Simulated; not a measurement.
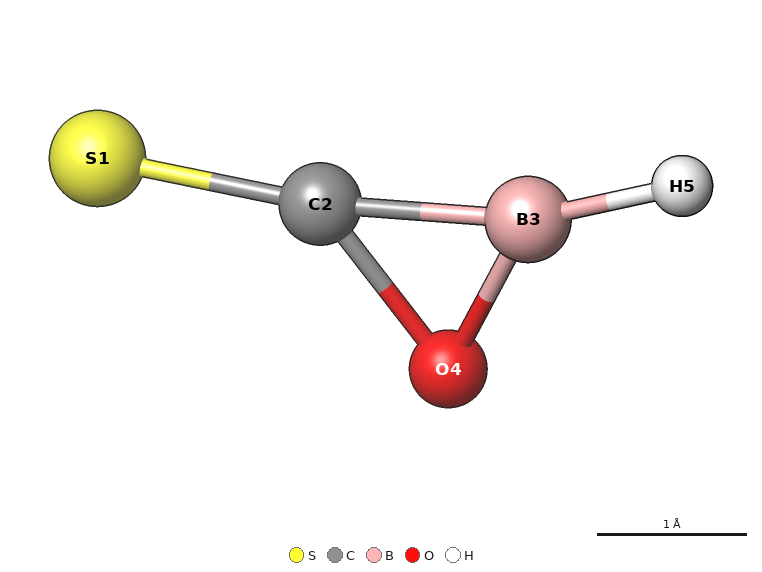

The view is orthographic, and the bar gives the scale. Computed geometry: PBE0-D4/def2-TZVP optimisation. No frequency run is at hand to confirm it as a minimum.

Write Cartesian coordinates in Å in the frame of the picture: x to the right, y up, z towards the viewer, origin at the mean of the atomic positions.

```xyz
5
CHBOS
S   -2.13   0.46  -0.58
C   -0.64   0.16  -0.16
B    0.76   0.05   0.32
O    0.22  -0.95  -0.42
H    1.79   0.28   0.85
```

Run time: the PBE0-D4/def2-TZVP relaxation behind this (5 atoms in its input) needed 20 s of wall time on 2 threads of Arm Neoverse V1. The host was shared, so the time is rough. The program was a development build.
